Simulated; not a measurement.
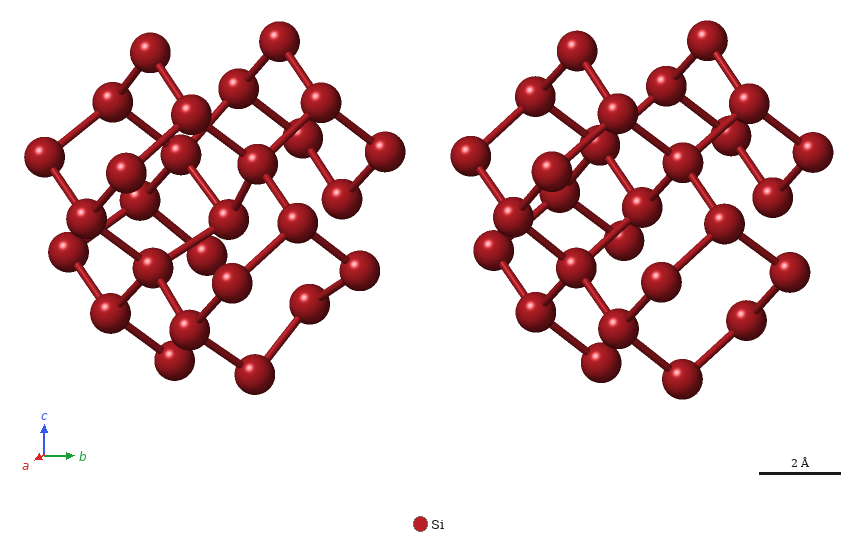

Two geometries of a defect cell of composition Si$_{214}$ (cell charge +1), drawn at one scale. One is the start of a relaxation, the other its converged end. The picture is a ball-and-stick view of the atoms within 5.0 Å of the atom that moves most (axes of the cell of the calculation (origin shifted)), seen slightly off an axis.

Computed with DFT, PBEsol, PAW, plane waves. Set-up: plane-wave cutoff 420 eV; k-point mesh 1 × 1 × 1; mesh shifted by (0.25, 0.25, 0.25); collinear spin; atoms relaxed in a fixed cell; force threshold 0.03 eV/Å; at most 80 steps.

Which one is relaxed?

The left one is the relaxed one. The energy falls by 2.369 eV per cell of the calculation in 9 geometry steps. Largest force component: 1.1 eV/Å at the start, 0.0043 eV/Å at the end. The forces were under the threshold at step 4, but the run went on from there. The largest moves, 0.47 Å, are those of Si atoms. The cell doesn't change. Among the contacts that change: Si–Si 3.849 → 2.931 Å, Si–Si 2.328 → 2.450 Å, Si–Si 2.323 → 2.434 Å, Si–Si 2.376 → 2.451 Å. Among the angles between lasting bonds that change: Si–Si–Si 107.4° → 117.5°, Si–Si–Si 108.6° → 98.5°, Si–Si–Si 110.0° → 101.2°. The program noted that the starting moments weren't kept. The run took 50 s on 1 × NVIDIA GB200 with 8 threads of Arm Neoverse-V2, peak memory 3 GiB.

Limits of the set-up: the cell is charged, on a uniform background, and energies carry no finite-size correction.
